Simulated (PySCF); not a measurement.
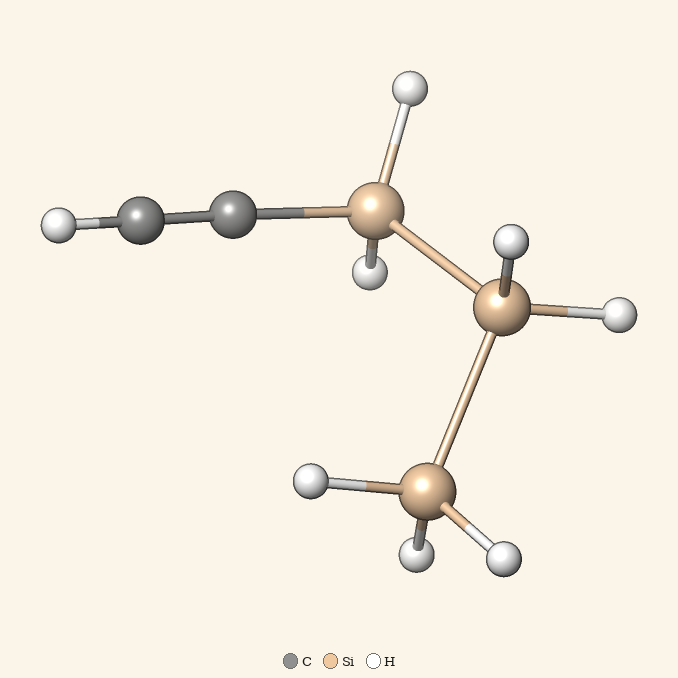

Computed geometry: PBE0-D3(BJ)/def2-SVP optimisation. No frequency run is at hand to confirm it as a minimum. Properties computed with WP04/pcSseg-1, gas phase (PySCF 2.14.0).

Estimate the LUMO energy (Kohn–Sham orbital).

−2.20 eV.

Estimate the HOMO energy (Kohn–Sham orbital).

−8.85 eV.

Estimate the dipole moment.

0.31 D.

Time and hardware: the WP04/pcSseg-1 NMR shielding run behind this (13 atoms in its input) took 12 s of wall time on one thread of Arm Neoverse V2, with a peak memory of 0.82 GiB. The host was shared with other jobs, which can slow a run.
